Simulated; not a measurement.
# How methods differ on CH6B− ([BMeH3]-)

The species is CH6B− (8 atoms), meant as a singlet with charge -1. As SMILES, `[H][B-]([H])([H])C`. The shape is that of a GFN2-xTB optimisation.

```xyz
8

B    -0.0021    0.0030   -0.8203
C     0.0022   -0.0029    0.8288
H    -1.0102    0.0419    1.2453
H     0.5502    0.8499    1.2449
H     0.4697   -0.9054    1.2389
H     1.1515   -0.0352   -1.2491
H    -0.5462    1.0242   -1.2403
H    -0.6150   -0.9757   -1.2483
```

Each level gives the energy change with the C2–H4 bond stretched from 1.096 to 2.739 Å (eV). The values are calculated.

```json
{"level": "HF/STO-3G (restricted)", "kind": "Hartree–Fock", "program": "unnamed code", "value (eV)": "9.39", "less FCI/STO-3G": "+4.03", "CPU time (all runs)": "0.14 s"}
{"level": "revPBE/STO-3G (restricted)", "kind": "GGA", "program": "unnamed code", "value (eV)": "6.21", "less FCI/STO-3G": "+0.85", "CPU time (all runs)": "2.1 s"}
{"level": "B3LYP/STO-3G (restricted)", "kind": "global hybrid", "program": "unnamed code", "value (eV)": "6.92", "less FCI/STO-3G": "+1.56", "CPU time (all runs)": "2 s"}
{"level": "r2SCAN0/STO-3G (restricted)", "kind": "hybrid meta-GGA", "program": "unnamed code", "value (eV)": "7.58", "less FCI/STO-3G": "+2.22", "CPU time (all runs)": "4.3 s"}
{"level": "wB97M-V/STO-3G (restricted)", "kind": "range-separated hybrid", "program": "unnamed code", "value (eV)": "7.68", "less FCI/STO-3G": "+2.32", "CPU time (all runs)": "31 s"}
{"level": "RPA@PBE/STO-3G (restricted)", "kind": "RPA", "program": "unnamed code", "value (eV)": "6.09", "less FCI/STO-3G": "+0.73", "CPU time (all runs)": "3.7 s"}
{"level": "CCSDT(Q)/STO-3G (restricted)", "kind": "coupled cluster or CI", "program": "unnamed code", "value (eV)": "5.37", "less FCI/STO-3G": "+0.01", "CPU time (all runs)": "0.61 s"}
{"level": "FCI/STO-3G", "kind": "exact in the basis", "program": "unnamed code", "value (eV)": "5.36", "less FCI/STO-3G": "0.00", "CPU time (all runs)": "1.9 min"}
```

FCI/STO-3G is exact within its basis and frozen core, so for wave-function methods in that basis the difference is their error; functionals converge differently with the basis, so for them it is only a difference. Spin-restricted single references rise too steeply as a bond breaks, Hartree–Fock most of all. Perturbation and coupled-cluster corrections on them can overshoot downwards. Sets without diffuse functions describe the anion poorly. The first shape isn't each level's own minimum. The values span 5.36 to 9.39 eV. All rows use very small basis sets, so even the best lies far from the true value. Times are those of the runs behind each value, whatever else they computed, on shared processors: orders of magnitude only.

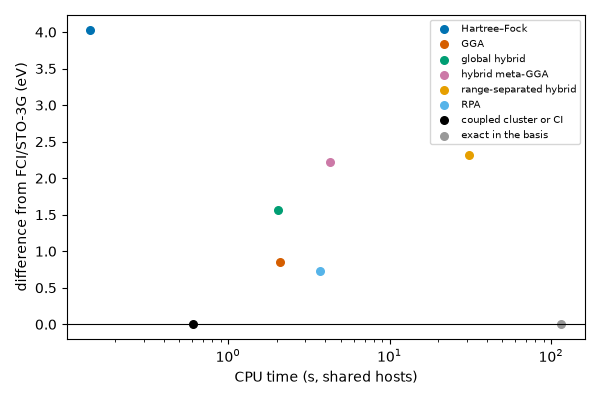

Difference from FCI/STO-3G against processor time, one point a level.

Hardware for the timed runs behind this: one thread of Arm Neoverse V2. The hosts were shared with other jobs. The program was a development build.
